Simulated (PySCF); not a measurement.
**One shape, several levels: CH3ClGeO (SMILES C[O][Ge][Cl])**

Wanted: a comparison of 6 runs (HF/STO-3G, HF/3-21G, B3LYP/6-31G**, PBE0/def2-SVP, TPSS/def2-TZVP, BLYP/cc-pVTZ) of CH3ClGeO. The job is set up through a Python script.

Program for the calculation: PySCF 2.14.0.

### Step 1. Starting point

The species is CH3ClGeO (7 atoms), meant as a singlet with charge 0. SMILES: `C[O][Ge][Cl]`. The shape is that of a PBE0-D4/def2-TZVP optimisation. This is one conformer, not always the lowest.

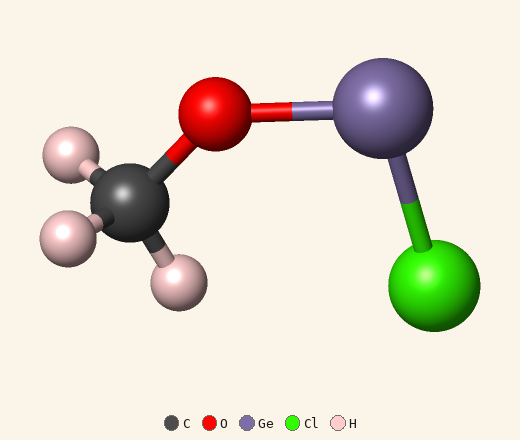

Viewed from a chosen angle; carbon dark grey, oxygen red, germanium purple, chlorine green, hydrogen pink.

### Step 2. Energy and forces at HF/STO-3G (run 1)

calc.py reads:

```python
import pyscf.grad
from pyscf import gto

mol = gto.M(
    atom=[
    ('C', (0.468700, 0.718500, 0.017500)),
    ('O', (0.565100, -0.523300, 0.678800)),
    ('Ge', (-0.402500, -1.994100, 0.600000)),
    ('Cl', (-1.938300, -1.427200, -0.891800)),
    ('H', (0.355300, 1.510300, 0.762500)),
    ('H', (-0.378700, 0.750900, -0.671800)),
    ('H', (1.391600, 0.896800, -0.540700)),
],
    verbose=4,
    max_memory=1860,
    basis='sto-3g',
)

calc0 = mol.RHF()
calc0.conv_tol = 1e-10
calc0.kernel()
if not calc0.converged:
    calc0 = calc0.newton().run(calc0.mo_coeff, calc0.mo_occ)

e_final = calc0.e_tot
print('E(%s) = %.9f' % ('HF', e_final))
grad = calc0.Gradients().kernel()
dip = calc0.dip_moment()
pop, q = calc0.mulliken_pop()
```

Launch:

```console
$ OMP_NUM_THREADS=1 python calc.py
```

What it wrote:

```text
PySCF version 2.14.0

[... 61 lines left out ...]
converged SCF energy = -2619.38506737987
[... 14 lines left out ...]
Dipole moment(X, Y, Z, Debye):  1.84952,  0.22132,  1.37138
[... 48 lines left out ...]
charge of    6H =      0.06607
```

Run time: 4.5 s. Hardware: 1 thread of Intel Xeon at 2.70GHz, shared host; peak memory 0.12 GiB.

### Step 3. Energy and gradient at HF/3-21G (run 2)

run.py reads:

```python
import pyscf.grad
from pyscf import gto, scf

molecule = gto.Mole()
molecule.atom = '''
C      0.885715     1.357768     0.033070
O      1.067884    -0.988894     1.282746
Ge    -0.760615    -3.768303     1.133836
Cl    -3.662856    -2.697017    -1.685258
H      0.671420     2.854053     1.440916
H     -0.715639     1.418995    -1.269518
H      2.629743     1.694706    -1.021775
'''
molecule.charge = 0
molecule.basis = '3-21g'
molecule.verbose = 4
molecule.max_memory = 1860
molecule.unit = 'bohr'
molecule.build()

mf = scf.RHF(molecule)
mf.conv_tol = 1e-10
mf.kernel()
if not mf.converged:
    mf = mf.newton().run(mf.mo_coeff, mf.mo_occ)

energy = mf.e_tot
print(f'total energy: {energy:.8f} hartree')
grad = mf.Gradients().kernel()
dip = mf.dip_moment()
pop, q = mf.mulliken_pop()
```

Launch:

```console
$ OMP_NUM_THREADS=1 python run.py
```

What it wrote:

```text
PySCF version 2.14.0

[... 63 lines left out ...]
converged SCF energy = -2636.56373571514
total energy: -2636.56373572 hartree
[... 13 lines left out ...]
Dipole moment(X, Y, Z, Debye):  1.81750,  0.37469,  1.27399
[... 67 lines left out ...]
charge of    6H =      0.20281
```

Wall time 4.5 s (1 thread of Intel Xeon at 2.70GHz, shared host); peak memory 0.13 GiB.

### Step 4. Energy and forces at B3LYP/6-31G(d,p) (spherical functions) (run 3)

start.xyz reads:

```xyz
7

C      0.468700     0.718500     0.017500
O      0.565100    -0.523300     0.678800
Ge    -0.402500    -1.994100     0.600000
Cl    -1.938300    -1.427200    -0.891800
H      0.355300     1.510300     0.762500
H     -0.378700     0.750900    -0.671800
H      1.391600     0.896800    -0.540700
```

calc.py reads:

```python
# C[O][Ge][Cl]
from pyscf import gto, dft

system = gto.Mole()
system.atom = 'start.xyz'
system.spin = 0
system.max_memory = 1860
system.charge = 0
system.basis = '6-31g**'
system.verbose = 4
system.build()

ks = dft.RKS(system, xc='b3lyp')
ks.grids.level = 5
ks.conv_tol = 1e-10
ks.kernel()
if not ks.converged:
    ks = ks.newton().run(ks.mo_coeff, ks.mo_occ)

e_final = ks.e_tot
print(f'total energy: {e_final:.8f} hartree')
grad = ks.nuc_grad_method().kernel()
ks.analyze()
```

Launch:

```console
$ OMP_NUM_THREADS=1 python calc.py
```

What it wrote:

```text
PySCF version 2.14.0

[... 104 lines left out ...]
MO #3   energy= -49.8432136490224  occ= 2
[... 17 lines left out ...]
MO #21  energy= -1.24156893362198  occ= 2
[... 17 lines left out ...]
MO #39  energy= 0.163419767739953  occ= 0
[... 17 lines left out ...]
MO #57  energy= 0.82588171277362   occ= 0
[... 17 lines left out ...]
MO #75  energy= 1.98233577562051   occ= 0
[... 17 lines left out ...]
MO #93  energy= 3.50646429532757   occ= 0
[... 103 lines left out ...]
Dipole moment(X, Y, Z, Debye):  1.17381,  0.54121,  0.68187
```

Wall time 55 s (1 thread of Intel Xeon at 2.70GHz, shared host); peak memory 0.92 GiB.

Runs 4 to 5 aren't shown in full; the table further down has their settings and results.

### Step 5. Energy and forces at BLYP/cc-pVTZ (run 6)

job.py reads:

```python
# C[O][Ge][Cl]
import pyscf.grad
from pyscf import gto, dft

mol = gto.Mole()
mol.atom = [
    ('C', (0.468700, 0.718500, 0.017500)),
    ('O', (0.565100, -0.523300, 0.678800)),
    ('Ge', (-0.402500, -1.994100, 0.600000)),
    ('Cl', (-1.938300, -1.427200, -0.891800)),
    ('H', (0.355300, 1.510300, 0.762500)),
    ('H', (-0.378700, 0.750900, -0.671800)),
    ('H', (1.391600, 0.896800, -0.540700)),
]
mol.verbose = 4
mol.basis = 'cc-pvtz'
mol.max_memory = 1860
mol.build()

myscf = dft.RKS(mol)
myscf.xc = 'blyp'
myscf.conv_tol = 1e-10
myscf.grids.level = 5
myscf.kernel()
if not myscf.converged:
    myscf = myscf.newton().run(myscf.mo_coeff, myscf.mo_occ)

energy = myscf.e_tot
print('Final energy', energy)
grad = myscf.Gradients().kernel()
myscf.analyze()
```

Launch:

```console
$ OMP_NUM_THREADS=1 python job.py
```

What it wrote:

```text
PySCF version 2.14.0

[... 126 lines left out ...]
MO #19  energy= -1.12170523030731  occ= 2
[... 31 lines left out ...]
MO #51  energy= 0.32400509054432   occ= 0
[... 31 lines left out ...]
MO #83  energy= 1.11318272944631   occ= 0
[... 31 lines left out ...]
MO #115 energy= 2.20823342157817   occ= 0
[... 31 lines left out ...]
MO #147 energy= 3.94516390835998   occ= 0
[... 31 lines left out ...]
MO #179 energy= 12.8715888041083   occ= 0
[... 189 lines left out ...]
Dipole moment(X, Y, Z, Debye):  1.04820,  0.43941,  0.62950
```

It took 3.4 min on 1 thread of Intel Xeon at 2.70GHz, shared host; peak memory 2.5 GiB.

### Step 6. The series

| run | level | integration grid | energy (Eh) | dipole moment (D) | HOMO energy (eV) | LUMO energy (eV) | wall time |
| --- | --- | --- | --- | --- | --- | --- | --- |
| 1 | HF/STO-3G | – | -2619.385067 | 2.31 | -7.71 | 4.36 | 4.5 s |
| 2 | HF/3-21G | – | -2636.563736 | 2.25 | -10.32 | 0.66 | 4.5 s |
| 3 | B3LYP/6-31G** (spherical functions) | 5 | -2652.155689 | 1.46 | -7.72 | -2.37 | 55 s |
| 4 | PBE0/def2-SVP | 5 | -2651.361520 | 1.14 | -7.84 | -2.09 | 41 s |
| 5 | TPSS/def2-TZVP | 5 | -2652.472327 | 1.31 | -6.89 | -2.90 | 3.5 min |
| 6 | BLYP/cc-pVTZ | 5 | -2652.534234 | 1.30 | -6.69 | -2.85 | 3.4 min |

### Step 7. Outcome

```
                       quantity           value
            run 6: total energy  -2652.53423 Eh
           run 6: dipole moment          1.30 D
             run 6: HOMO energy        -6.69 eV
             run 6: LUMO energy        -2.85 eV
           run 6: HOMO–LUMO gap         3.84 eV
run 6: largest force on an atom      1.058 eV/Å
```

**Reading.** The dipole moment (its size) runs from 1.14 D (PBE0/def2-SVP) to 2.31 D (HF/STO-3G). The two ends differ in method and basis. The HOMO–LUMO gap runs from 3.84 eV (BLYP/cc-pVTZ) to 12.07 eV (HF/STO-3G). Totals of different functionals can't be ranked against each other. In run 1 the basis is minimal, so the values are rough. All runs together took 8.7 min, the longest 3.5 min.
